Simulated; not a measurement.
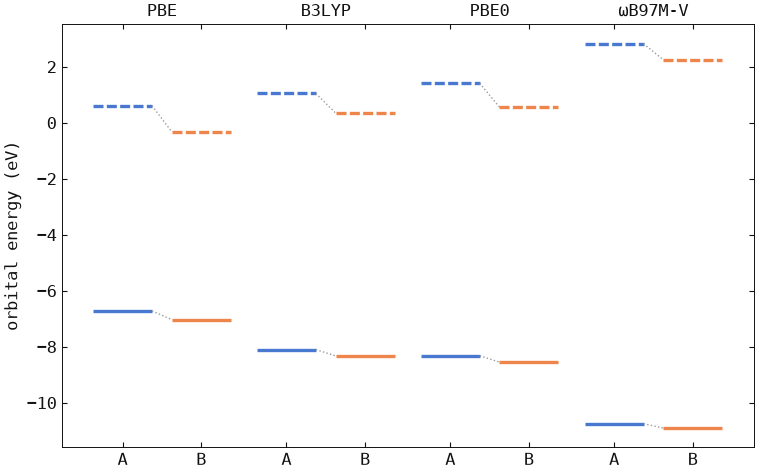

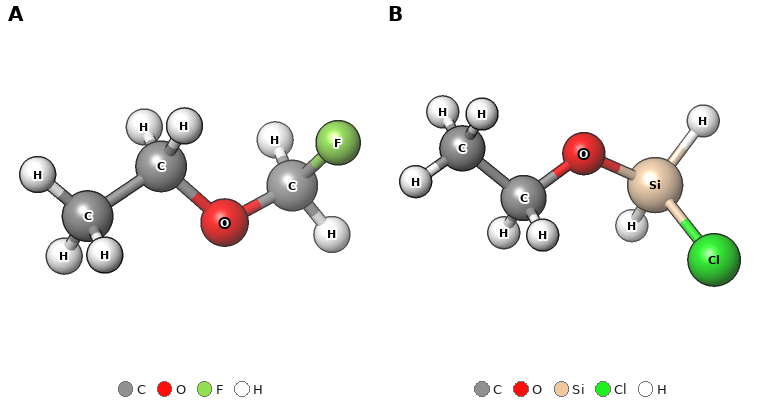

One change: A, C₃H₇FO (SMILES CCOCF), becomes B, C₂H₇ClOSi (SMILES CCO[SiH2]Cl). CH₂F (bound through C) on O is replaced by SiH₂Cl (bound through Si). HOMO (solid) and LUMO (dashed) computed in def2-TZVPP at PBE0-D4/def2-TZVP geometries, both minima by their frequencies, gas phase. Empty levels above zero depend strongly on the basis.

### What does the change do to HOMO and LUMO?

PBE: the HOMO falls by 0.31 eV, the LUMO falls by 0.93 eV, and the separation goes from 7.33 to 6.71 eV. B3LYP: the HOMO falls by 0.22 eV, the LUMO falls by 0.70 eV, and the separation goes from 9.15 to 8.68 eV. PBE0: the HOMO falls by 0.23 eV, the LUMO falls by 0.85 eV, and the separation goes from 9.73 to 9.11 eV. ωB97M-V: the HOMO falls by 0.16 eV, the LUMO falls by 0.57 eV, and the separation goes from 13.57 to 13.16 eV.

### Do the functionals agree on the effect?

They agree on the direction for both levels; the HOMO shift lies between −0.31 and −0.16 eV and the LUMO shift between −0.93 and −0.57 eV, while the separations themselves differ by up to 6.4 eV between functionals.

Note: one conformer of each flexible molecule.
